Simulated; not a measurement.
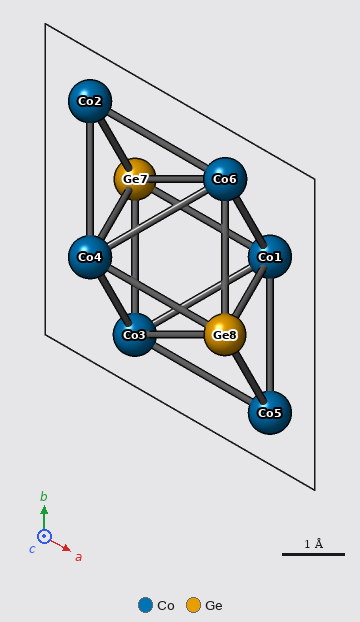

**Figure 1.** The starting structure (ball-and-stick view of the cell of the calculation, along the c axis; atoms are numbered from 1 in the order of the input).

Run report: Co3Ge, geometry relaxation (part 1 of 2)

- system: Co3Ge (8 atoms in the cell)
- method: DFT PBE, scalar-relativistic, plane waves, PAW, spin-polarised

The structure was built on a prototype by a generator; it need not be a known phase. Figures and captions count atoms from 1; the log counts them from 0 in places.

### Log
```
Engine: dft, x86_64-unknown-linux-gnu
Pseudopotentials: kind: paw
Pseudopotential: Co, paw, valence charge 17, recommended cutoff 420 eV (normal), Co.paw
Pseudopotential: Ge, paw, valence charge 14, recommended cutoff 420 eV (normal), Ge.paw
Functional definition: PBE
  parameter kappa = 0.804
  parameter beta = 0.06672455060314922
  exchange = pbe_x(kappa = kappa, mu = beta*pi^2/3)
  correlation = pbe_c(beta = beta)
Crystal: 8 atoms, lattice volume = 90.803 Å³
Basis set: ecut = 420 eV, 1795 PW (Γ), exchange–correlation on 72×72×60 points (8 copies of the dense FFT grid, shifted against one another)
Bands: 83, of which v1, the nominal top of the filled ones, is band 65 counted from 1 (64 counted from 0)
Symmetry: 24 space group operations
Space group: P63/mmc (ITA 194), of the structure as read, at distance tolerance 4.5e-5 Å
Magnetic group: BNS 194.263 (UNI 1493), of the structure as read, at distance tolerance 4.5e-5 Å
k-points: 72 of 810
Non-local potential: Co, projectors of the file, l = 0: 3, l = 1: 2, l = 2: 3, l = 3: 1
Non-local potential: Ge, projectors of the file, l = 0: 2, l = 1: 2, l = 2: 3, l = 3: 1
PAW form: soft (Blöchl's): semilocal exchange-correlation on the pseudo side does not see the compensation charge
PAW one-centre angular grid: Co, 590 points (default); XC on 64 Gauss nodes
PAW one-centre angular grid: Ge, 590 points (default); XC on 64 Gauss nodes
Initial density: superposition of atomic densities (chi_scale 0.1, normalization cell)
Starting moments: Σ|m| = 7.38 μB on 6 of 8 sites
Initial wavefunctions: pseudopotential atomic-orbital guess
Functional: x = pbe(κ = 0.804, μ = 0.2195149727645171), c = pbe(β = 0.06672455060314922)
iter 1 solved again at ethr=2.84e-3 eV; its pass at ethr=3.10e-3 eV (dr2=3.69e0 eV) is discarded
SCF iter   1: F=—  HF=-39341.469507 eV  |F-HF|=—  |Δ(HF+E_count)|=         —  Δρ=6.01e-2 (↑2.60e-2 ↓6.01e-2)  dr2=3.70e0  dr2_m=3.20e-1  M=7.058 μB ∫|m|=7.544 μB  β_m=0.30  ethr=2.84e-3  ⟨swp⟩=1.9  Hψ=49998  notcnv=0
Mixer restart at iter 1: flushing history
preconditioner: auto → Kerker (q_TF=auto, 2.896 Å⁻¹)  [metal: Δε(μ)=0.004 eV  Ē_g=12.645 eV  σ=0.100 eV  W_gap=0.02  n_scr=32 (ndim 8)  ℏωp=35.3 eV  f_vac=0.000  D(μ)=11.55/eV (n_scr^D=150)]
spin=Collinear: Kerker preconditioning applied to the charge; magnetization (m = ρ↑ − ρ↓) channel mixes plain (no charge-response kernel on spin).
SCF iter   2: F=—  HF=-39341.465319 eV  |F-HF|=—  |Δ(HF+E_count)|=   4.19e-3  Δρ=2.24e-2 (↑1.95e-2 ↓2.24e-2)  dr2=8.49e-1  dr2_m=2.23e-1  M=7.055 μB ∫|m|=7.618 μB  β_m=0.35  ethr=2.84e-3  ⟨swp⟩=2.1  Hψ=16504  notcnv=0
SCF iter   3: F=—  HF=-39343.972178 eV  |F-HF|=—  |Δ(HF+E_count)|=    2.51e0  Δρ=2.05e-2 (↑2.05e-2 ↓1.18e-2)  dr2=9.03e-1  dr2_m=9.43e-2  M=6.971 μB ∫|m|=7.611 μB  β_m=0.68  ethr=6.53e-4  ⟨swp⟩=2.0  Hψ=14848  notcnv=0  defer=1297
SCF iter   4: F=—  HF=-39347.248585 eV  |F-HF|=—  |Δ(HF+E_count)|=    3.28e0  Δρ=1.59e-2 (↑1.32e-2 ↓1.59e-2)  dr2=8.70e-1  dr2_m=3.91e-3  M=6.652 μB ∫|m|=7.460 μB  β_m=0.84  ethr=6.53e-4  ⟨swp⟩=2.0  Hψ=17607  notcnv=0  defer=1297
SCF iter   5: F=—  HF=-39347.275198 eV  |F-HF|=—  |Δ(HF+E_count)|=   2.66e-2  Δρ=7.56e-3 (↑7.56e-3 ↓4.95e-3)  dr2=6.17e-2  dr2_m=1.61e-3  M=6.437 μB ∫|m|=7.249 μB  β_m=0.92  ethr=6.53e-4  ⟨swp⟩=2.2  Hψ=18348  notcnv=0  defer=1276
SCF iter   6: F=—  HF=-39347.280736 eV  |F-HF|=—  |Δ(HF+E_count)|=         —  Δρ=5.14e-3 (↑5.14e-3 ↓2.16e-3)  dr2=2.30e-2  dr2_m=2.54e-3  M=6.397 μB ∫|m|=7.195 μB  β_m=0.92  ethr=4.75e-5  ⟨swp⟩=2.0  Hψ=19134  notcnv=0  defer=1276
Mixer restart at iter 6: flushing history
SCF iter   7: F=—  HF=-39347.284285 eV  |F-HF|=—  |Δ(HF+E_count)|=   3.55e-3  Δρ=3.59e-3 (↑3.59e-3 ↓3.16e-3)  dr2=1.78e-2  dr2_m=5.05e-5  M=6.411 μB ∫|m|=7.204 μB  β_m=0.71  ethr=1.77e-5  ⟨swp⟩=2.0  Hψ=22628  notcnv=0  defer=1276
SCF iter   8: F=—  HF=-39347.270740 eV  |F-HF|=—  |Δ(HF+E_count)|=   1.35e-2  Δρ=7.27e-4 (↑7.27e-4 ↓3.54e-4)  dr2=6.80e-4  dr2_m=3.95e-5  M=6.403 μB ∫|m|=7.195 μB  β_m=0.73  ethr=1.37e-5  ⟨swp⟩=2.4  Hψ=20682  notcnv=0  defer=1276
SCF iter   9: F=—  HF=-39347.270728 eV  |F-HF|=—  |Δ(HF+E_count)|=   1.22e-5  Δρ=2.93e-4 (↑1.99e-4 ↓2.93e-4)  dr2=1.29e-4  dr2_m=4.10e-6  M=6.404 μB ∫|m|=7.195 μB  β_m=0.63  ethr=5.23e-7  ⟨swp⟩=2.0  Hψ=17941  notcnv=0  defer=1276
SCF iter  10: F=—  HF=-39347.270675 eV  |F-HF|=—  |Δ(HF+E_count)|=   5.31e-5  Δρ=1.85e-4 (↑1.30e-4 ↓1.85e-4)  dr2=5.22e-5  dr2_m=1.00e-6  M=6.404 μB ∫|m|=7.194 μB  β_m=0.82  ethr=9.96e-8  ⟨swp⟩=3.0  Hψ=17814  notcnv=0  defer=1276
SCF iter  11: F=—  HF=-39347.270657 eV  |F-HF|=—  |Δ(HF+E_count)|=   1.81e-5  Δρ=4.75e-5 (↑3.55e-5 ↓4.75e-5)  dr2=4.90e-6  dr2_m=7.04e-8  M=6.404 μB ∫|m|=7.194 μB  β_m=0.78  ethr=4.02e-8  ⟨swp⟩=2.0  Hψ=17863  notcnv=0  defer=1276
SCF iter  12: F=—  HF=-39347.270655 eV  |F-HF|=—  |Δ(HF+E_count)|=   2.00e-6  Δρ=1.04e-5 (↑5.51e-6 ↓1.04e-5)  dr2=1.81e-7  dr2_m=1.30e-8  M=6.404 μB ∫|m|=7.194 μB  β_m=0.89  ethr=3.77e-9  ⟨swp⟩=2.0  Hψ=17877  notcnv=0  defer=1276
SCF iter  13: F=-39347.270655 eV  HF=-39347.270655 eV  |F-HF|=1.92e-8  |Δ(HF+E_count)|=   7.09e-9  Δρ=3.22e-6 (↑2.89e-6 ↓3.22e-6)  dr2=2.42e-8  dr2_m=3.22e-10  M=6.404 μB ∫|m|=7.194 μB  ethr=7.69e-11  ⟨swp⟩=11.1  Hψ=82511  notcnv=0
SCF 1 converged in 13 iterations: F = -39347.270655 eV  dr2 = 2.42e-8
  greatest PAW one-centre occupation: 1.001 electrons in one spin orbital (limit 2), on the Co atom at site 5 (counted from 0), in its partial waves of l = 1
relax step   1: F+E_penalty+E_count = -39347.27065479 eV  Δ(F+E_penalty+E_count) = +0.000e0 eV  max|allowed force component| = 4.727e-3 eV/Å  Δτ_max = 0.0000 Å  P = +0.342 GPa  Ω = 90.803 Å³  (13 SCF iters, dr2 threshold 1.00e-7 eV, accepted)
Crystal: 8 atoms, lattice volume = 90.897 Å³
Initial density: handed on by an earlier stage of this run
Starting moments: Σ|m| = 7.38 μB on 6 of 8 sites; this step starts from the density that it was given
Initial wavefunctions: those handed on with the density
iter 1 solved again at ethr=2.73e-8 eV; its pass at ethr=3.10e-3 eV (dr2=3.55e-5 eV) is discarded
SCF iter   1: F=—  HF=-39347.270711 eV  |F-HF|=—  |Δ(HF+E_count)|=         —  Δρ=2.50e-4 (↑2.50e-4 ↓6.33e-5)  dr2=4.80e-5  dr2_m=1.01e-5  M=6.409 μB ∫|m|=7.200 μB  β_m=0.65  ethr=2.73e-8  ⟨swp⟩=2.0  Hψ=43865  notcnv=0
preconditioner: auto → Kerker (q_TF=auto, 2.297 Å⁻¹)  [metal: Δε(μ)=0.003 eV  Ē_g=13.232 eV  σ=0.100 eV  W_gap=0.02  n_scr=20 (ndim 8)  ℏωp=35.3 eV  f_vac=0.000  D(μ)=13.75/eV (n_scr^D=216)]
spin=Collinear: Kerker preconditioning applied to the charge; magnetization (m = ρ↑ − ρ↓) channel mixes plain (no charge-response kernel on spin).
SCF iter   2: F=—  HF=-39347.270706 eV  |F-HF|=—  |Δ(HF+E_count)|=   4.86e-6  Δρ=1.32e-4 (↑9.91e-5 ↓1.32e-4)  dr2=2.02e-5  dr2_m=3.60e-7  M=6.409 μB ∫|m|=7.200 μB  β_m=0.38  ethr=2.73e-8  ⟨swp⟩=2.0  Hψ=21460  notcnv=0
SCF iter   3: F=—  HF=-39347.270707 eV  |F-HF|=—  |Δ(HF+E_count)|=   1.24e-6  Δρ=6.41e-5 (↑4.10e-5 ↓6.41e-5)  dr2=1.03e-6  dr2_m=2.03e-6  M=6.410 μB ∫|m|=7.201 μB  β_m=0.69  ethr=1.56e-8  ⟨swp⟩=2.3  Hψ=19001  notcnv=0
SCF iter   4: F=—  HF=-39347.270721 eV  |F-HF|=—  |Δ(HF+E_count)|=   1.32e-5  Δρ=4.50e-5 (↑8.52e-6 ↓4.50e-5)  dr2=1.85e-6  dr2_m=3.61e-7  M=6.411 μB ∫|m|=7.202 μB  β_m=0.84  ethr=7.89e-10  ⟨swp⟩=2.0  Hψ=21460  notcnv=0
SCF iter   5: F=—  HF=-39347.270723 eV  |F-HF|=—  |Δ(HF+E_count)|=   2.09e-6  Δρ=1.59e-5 (↑1.59e-5 ↓9.95e-6)  dr2=4.84e-8  dr2_m=1.19e-7  M=6.412 μB ∫|m|=7.203 μB  β_m=0.92  ethr=7.89e-10  ⟨swp⟩=2.0  Hψ=21489  notcnv=0
SCF iter   6: F=—  HF=-39347.270723 eV  |F-HF|=—  |Δ(HF+E_count)|=   1.09e-7  Δρ=1.20e-5 (↑1.08e-5 ↓1.20e-5)  dr2=2.52e-7  dr2_m=8.16e-10  M=6.412 μB ∫|m|=7.204 μB  β_m=0.92  ethr=3.72e-11  ⟨swp⟩=2.5  Hψ=21909  notcnv=0
SCF iter   7: F=-39347.270722 eV  HF=-39347.270723 eV  |F-HF|=2.27e-7  |Δ(HF+E_count)|=   1.49e-7  Δρ=1.30e-5 (↑7.36e-6 ↓1.30e-5)  dr2=2.61e-7  dr2_m=7.72e-9  M=6.412 μB ∫|m|=7.204 μB  ethr=3.72e-11  ⟨swp⟩=5.0  Hψ=67983  notcnv=0
SCF 2 converged in 7 iterations: F = -39347.270722 eV  dr2 = 2.61e-7
  greatest PAW one-centre occupation: 1.001 electrons in one spin orbital (limit 2), on the Co atom at site 4 (counted from 0), in its partial waves of l = 1
relax step   2: F+E_penalty+E_count = -39347.27072245 eV  Δ(F+E_penalty+E_count) = -6.766e-5 eV  max|allowed force component| = 3.125e-3 eV/Å  Δτ_max = 0.0001 Å  P = +0.136 GPa  Ω = 90.897 Å³  energy of the carried Pulay correction = -7.640e-5 eV  (7 SCF iters, dr2 threshold 3.82e-7 eV, accepted)
Crystal: 8 atoms, lattice volume = 90.960 Å³
iter 1 solved again at ethr=1.54e-8 eV; its pass at ethr=3.10e-3 eV (dr2=2.00e-5 eV) is discarded
SCF iter   1: F=—  HF=-39347.270699 eV  |F-HF|=—  |Δ(HF+E_count)|=         —  Δρ=1.89e-4 (↑1.89e-4 ↓4.93e-5)  dr2=2.60e-5  dr2_m=6.95e-6  M=6.416 μB ∫|m|=7.209 μB  β_m=0.65  ethr=1.54e-8  ⟨swp⟩=2.0  Hψ=43910  notcnv=0
preconditioner: auto → Kerker (q_TF=auto, 2.297 Å⁻¹)  [metal: Δε(μ)=0.004 eV  Ē_g=13.227 eV  σ=0.100 eV  W_gap=0.02  n_scr=20 (ndim 8)  ℏωp=35.3 eV  f_vac=0.000  D(μ)=13.75/eV (n_scr^D=216)]
spin=Collinear: Kerker preconditioning applied to the charge; magnetization (m = ρ↑ − ρ↓) channel mixes plain (no charge-response kernel on spin).
SCF iter   2: F=—  HF=-39347.270695 eV  |F-HF|=—  |Δ(HF+E_count)|=   4.11e-6  Δρ=1.00e-4 (↑6.54e-5 ↓1.00e-4)  dr2=1.06e-5  dr2_m=4.25e-7  M=6.416 μB ∫|m|=7.208 μB  β_m=0.40  ethr=1.54e-8  ⟨swp⟩=2.0  Hψ=21459  notcnv=0
SCF iter   3: F=—  HF=-39347.270696 eV  |F-HF|=—  |Δ(HF+E_count)|=   8.43e-7  Δρ=4.97e-5 (↑3.37e-5 ↓4.97e-5)  dr2=8.58e-7  dr2_m=1.30e-6  M=6.416 μB ∫|m|=7.209 μB  β_m=0.70  ethr=8.18e-9  ⟨swp⟩=2.3  Hψ=19026  notcnv=0
SCF iter   4: F=—  HF=-39347.270702 eV  |F-HF|=—  |Δ(HF+E_count)|=   5.94e-6  Δρ=3.37e-5 (↑8.85e-6 ↓3.37e-5)  dr2=1.23e-6  dr2_m=1.59e-7  M=6.417 μB ∫|m|=7.210 μB  β_m=0.85  ethr=6.60e-10  ⟨swp⟩=2.0  Hψ=21422  notcnv=0
SCF iter   5: F=—  HF=-39347.270703 eV  |F-HF|=—  |Δ(HF+E_count)|=   4.01e-7  Δρ=1.32e-5 (↑1.32e-5 ↓8.02e-6)  dr2=1.61e-7  dr2_m=6.81e-9  M=6.418 μB ∫|m|=7.211 μB  β_m=0.92  ethr=6.60e-10  ⟨swp⟩=2.0  Hψ=21519  notcnv=0
SCF iter   6: F=—  HF=-39347.270703 eV  |F-HF|=—  |Δ(HF+E_count)|=   1.03e-7  Δρ=6.43e-6 (↑6.43e-6 ↓4.68e-6)  dr2=5.05e-8  dr2_m=7.25e-10  M=6.418 μB ∫|m|=7.211 μB  β_m=0.81  ethr=1.24e-10  ⟨swp⟩=2.0  Hψ=17903  notcnv=0
SCF iter   7: F=-39347.270703 eV  HF=-39347.270703 eV  |F-HF|=2.24e-8  |Δ(HF+E_count)|=   6.52e-9  Δρ=3.76e-6 (↑2.79e-6 ↓3.76e-6)  dr2=2.57e-8  dr2_m=2.54e-10  M=6.418 μB ∫|m|=7.211 μB  ethr=3.89e-11  ⟨swp⟩=5.0  Hψ=65619  notcnv=0
SCF 3 converged in 7 iterations: F = -39347.270703 eV  dr2 = 2.57e-8
relax step   3: F+E_penalty+E_count = -39347.27070266 eV  Δ(F+E_penalty+E_count) = +1.979e-5 eV  max|allowed force component| = 4.711e-4 eV/Å  Δτ_max = 0.0002 Å  P = -0.003 GPa  Ω = 90.960 Å³  energy of the carried Pulay correction = -1.279e-4 eV  (7 SCF iters, dr2 threshold 7.92e-8 eV, accepted)
Initial wavefunctions: pseudopotential atomic-orbital guess (no wavefunctions were taken with the density)
iter 1 solved again at ethr=2.03e-8 eV; its pass at ethr=3.10e-3 eV (dr2=2.64e-5 eV) is discarded
SCF iter   1: F=—  HF=-39347.270845 eV  |F-HF|=—  |Δ(HF+E_count)|=         —  Δρ=7.93e-6 (↑5.19e-6 ↓7.93e-6)  dr2=3.15e-8  dr2_m=2.30e-9  M=6.418 μB ∫|m|=7.211 μB  β_m=0.65  ethr=2.03e-8  ⟨swp⟩=4.0  Hψ=75547  notcnv=0
preconditioner: auto → Kerker (q_TF=auto, 2.297 Å⁻¹)  [metal: Δε(μ)=0.003 eV  Ē_g=13.227 eV  σ=0.100 eV  W_gap=0.02  n_scr=20 (ndim 8)  ℏωp=35.3 eV  f_vac=0.000  D(μ)=13.73/eV (n_scr^D=216)]
spin=Collinear: Kerker preconditioning applied to the charge; magnetization (m = ρ↑ − ρ↓) channel mixes plain (no charge-response kernel on spin).
SCF iter   2: F=—  HF=-39347.270851 eV  |F-HF|=—  |Δ(HF+E_count)|=   5.12e-6  Δρ=2.64e-6 (↑1.39e-6 ↓2.64e-6)  dr2=2.88e-9  dr2_m=5.49e-10  M=6.418 μB ∫|m|=7.211 μB  β_m=0.62  ethr=2.42e-11  ⟨swp⟩=2.2  Hψ=20510  notcnv=0
SCF iter   3: F=—  HF=-39347.270851 eV  |F-HF|=—  |Δ(HF+E_count)|=   7.43e-9  Δρ=7.06e-7 (↑3.31e-7 ↓7.06e-7)  dr2=8.72e-10  dr2_m=4.39e-11  M=6.418 μB ∫|m|=7.211 μB  β_m=0.60  ethr=2.21e-12  ⟨swp⟩=2.0  Hψ=18195  notcnv=0
SCF iter   4: F=—  HF=-39347.270851 eV  |F-HF|=—  |Δ(HF+E_count)|=   2.72e-9  Δρ=7.18e-7 (↑2.41e-7 ↓7.18e-7)  dr2=6.34e-10  dr2_m=1.12e-10  M=6.418 μB ∫|m|=7.211 μB  β_m=0.80  ethr=1.00e-12  ⟨swp⟩=2.0  Hψ=17860  notcnv=0
SCF iter   5: F=—  HF=-39347.270851 eV  |F-HF|=—  |Δ(HF+E_count)|=   2.89e-9  Δρ=5.99e-7 (↑2.31e-7 ↓5.99e-7)  dr2=4.25e-10  dr2_m=1.01e-10  M=6.418 μB ∫|m|=7.211 μB  β_m=0.90  ethr=1.00e-12  ⟨swp⟩=2.0  Hψ=15550  notcnv=0
SCF iter   6: F=—  HF=-39347.270851 eV  |F-HF|=—  |Δ(HF+E_count)|=  8.80e-10  Δρ=6.76e-7 (↑6.76e-7 ↓4.78e-7)  dr2=6.53e-10  dr2_m=1.03e-11  M=6.418 μB ∫|m|=7.211 μB  β_m=0.75  ethr=1.00e-12  ⟨swp⟩=2.0  Hψ=21532  notcnv=0
SCF iter   7: F=—  HF=-39347.270851 eV  |F-HF|=—  |Δ(HF+E_count)|=  2.26e-10  Δρ=9.02e-8 (↑7.20e-8 ↓9.02e-8)  dr2=2.62e-12  dr2_m=4.38e-12  M=6.418 μB ∫|m|=7.211 μB  β_m=0.83  ethr=1.00e-12  ⟨swp⟩=2.0  Hψ=16080  notcnv=0
SCF iter   8: F=-39347.270851 eV  HF=-39347.270851 eV  |F-HF|=7.28e-12  |Δ(HF+E_count)|=    0.00e0  Δρ=5.24e-8 (↑5.24e-8 ↓4.50e-8)  dr2=4.49e-12  dr2_m=4.00e-13  M=6.418 μB ∫|m|=7.211 μB  ethr=1.00e-12  ⟨swp⟩=3.9  Hψ=43651  notcnv=0
SCF 4 converged in 8 iterations: F = -39347.270851 eV  dr2 = 4.49e-12
  greatest PAW one-centre occupation: 1.001 electrons in one spin orbital (limit 2), on the Co atom at site 3 (counted from 0), in its partial waves of l = 1
relax step   4: F+E_penalty+E_count = -39347.27085062 eV  Δ(F+E_penalty+E_count) = -1.480e-4 eV  max|allowed force component| = 4.934e-4 eV/Å  Δτ_max = 0.0000 Å  P = -0.003 GPa  Ω = 90.960 Å³  stress off target by 1.45e-2 GPa  SCF on the basis re-selected at this cell (its energy is not comparable with the rows above)  (8 SCF iters)
```

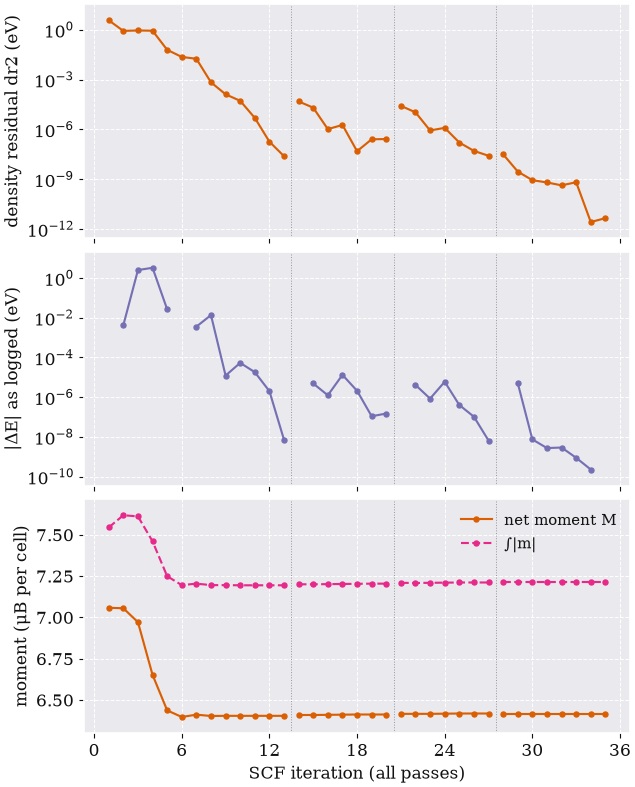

**Figure 2.** Convergence of the self-consistent field: density residual dr2, size of the energy change and magnetic moment against the SCF iteration. The dotted lines part the SCF passes of the relaxation: geometry steps, rejected trials and re-solves on a re-selected basis. The passes take 13, 7, 7 and 8 iterations. The net moment goes from 7.1 to 6.4 μB per cell.

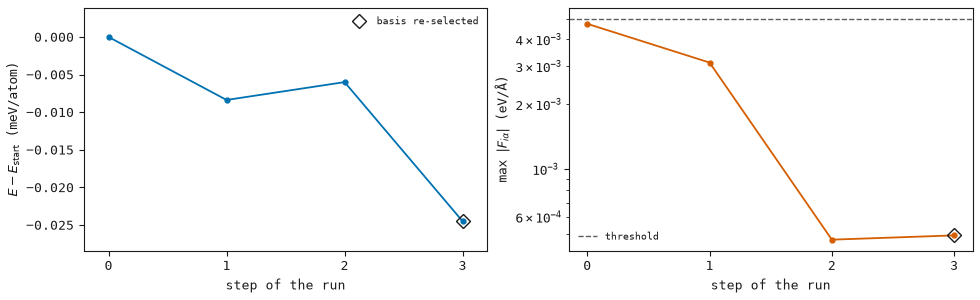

**Figure 3.** Progress of the relaxation, step by step (the first geometry is step 0 here and step 1 in the log). The atoms keep their places relative to the cell (all moves are under 0.005 Å). Over 2 geometry steps the energy falls by next to nothing (0.0 meV per atom). The largest force component goes from 0.0047 to 0.00049 eV/Å. Pressure: 0.34 GPa at the start and 0.00 GPa at the end. A last SCF at the same geometry on a re-selected plane-wave basis shifts the energy by next to nothing (0.0 meV per atom).

```
basis re-selected at this cell: Δ(F+E_penalty+E_count) = -1.480e-4 eV, ΔP = +0.001 GPa vs the last step (what re-selecting the basis moved, of the pressure what is left beyond the Pulay correction that the steps carried, after the strain that the cell walked since its last selection, with what the two solves' SCF thresholds leave and, on support functions, any second-order correction that the steps lacked; it is no measure of the basis error at this ecutwfc). This SCF's stress stands 1.45e-2 GPa from its target on what of the cell is left free (relax.cell.stress_tol is 5.00e-2 GPa) and its largest allowed force component is 4.93e-4 eV/Å (relax.f_tol is 5.00e-3 eV/Å): within both
SCF converged after 8 iterations
Magnetization: 6.4183 μB (68.2091 up, 61.7909 down)
Absolute magnetization: 7.2119 μB (∫|ρ↑−ρ↓|, with the PAW one-centre terms)
Spin contamination: 0.0860 ħ² per cell (⟨S²⟩ above its minimum at these occupations)
Per-site moments (μB) at R_I (Å): [(1.1304651347318164, 1.0352912650444064), (1.1304651347318173, 1.0352912650444064), (1.130465134731817, 1.0352912650444066), (1.1304651347318162, 1.0352912650444064), (1.1304651347318184, 1.0352912650444064), (1.1304651347318178, 1.0352912650444066), (-0.05579005781696022, 1.037205330253694), (-0.055790057816961156, 1.0372053302536943)]
Free energy (F): -39347.270851 eV
Harris-Foulkes:  -39347.270851 eV  (|F-HF|=7.28e-12)
Internal energy: -39347.202202 eV  (E = F + TS)
E sigma→0 (E₀):  -39347.236526 eV
Entropy (-TS):   -0.068649 eV (-8.581 meV/atom)
```

The PBE cell relaxation behind this (8 atoms in its input) needed 1.7 min of wall time on 2 threads of Intel Xeon 6975P-C (Granite Rapids), with a peak memory of 1.1 GiB. The command was `dft run input.yaml --threads 2 --pin off --max-ram 5120MiB --backend cpu --events-out ev --progress --plain --runs-dir out`. The host was shared, so the time is rough. The program was a development build.
